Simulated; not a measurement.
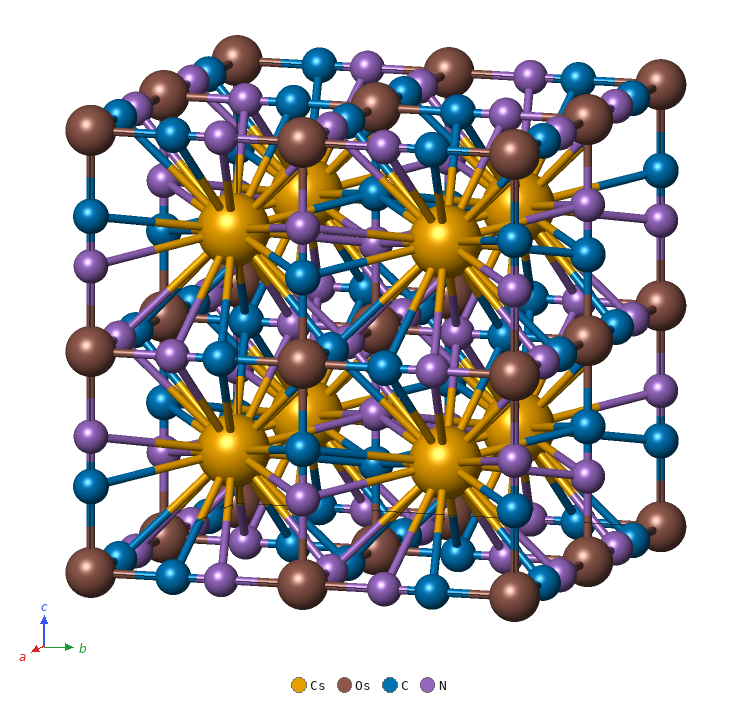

Ball-and-stick representation of a periodic structure, projected slightly off an axis. The edges of the conventional unit cell are marked.

CsOsC3N3, space group Fm-3m (No. 225), a = 10.447 Å, b = 10.447 Å, c = 10.447 Å, α = 90.00°, β = 90.00°, γ = 90.00°. It derives from a structure type filled with these elements by a generator (whether the compound takes this form wasn't checked). Earlier steps of the study, as a rule a relaxation of our own, may have changed the cell and positions, so they can lie some per cent off the listed ones. It went into a calculation with the program.

This one geometry was computed with an electronic-structure code (DFT, plane waves, PAW) at three levels of theory: PBE, LDA and r2SCAN.

Question: Which level gives the highest pressure at this volume, and what does that say about its equilibrium volume?

Answer: Highest: PBE (0.0 GPa), which points to the largest equilibrium volume. Lowest, with the smallest volume: LDA (-5.7 GPa). Levels within 0.5 GPa of each other can't be told apart.

Question: How does the band gap change with the level of theory?

Answer: LDA: a gap of 2.35 eV, indirect; PBE: a gap of 2.39 eV, indirect; r2SCAN: a gap of 2.66 eV, indirect.

Question: Collect the results in a table.

Answer:
| level | cutoff (eV) | k-mesh of the run's cell | gap (eV) | pressure (GPa) |
| --- | --- | --- | --- | --- |
| PBE | 420 | 6×6×6 | 2.39 | 0.0 |
| LDA | 420 | 6×6×6 | 2.35 | -5.7 |
| r2SCAN | 500 | 6×6×6 | 2.66 | -2.3 |

Gaps are taken on the k-mesh, the band path or extra points of each run.

Wall time of the runs with 16 atoms in the input: PBE single point, 62 s; LDA single point, 64 s; r2SCAN single point, 1.7 min. They ran on one thread of Intel Xeon 6975P-C (Granite Rapids). Launch command: `dft run input.yaml --threads 1 --pin off --max-ram 2560MiB --backend cpu --events-out ev --progress --plain --runs-dir out`. Each time covers all that its run computed. The hosts were shared, and the program was a development build.
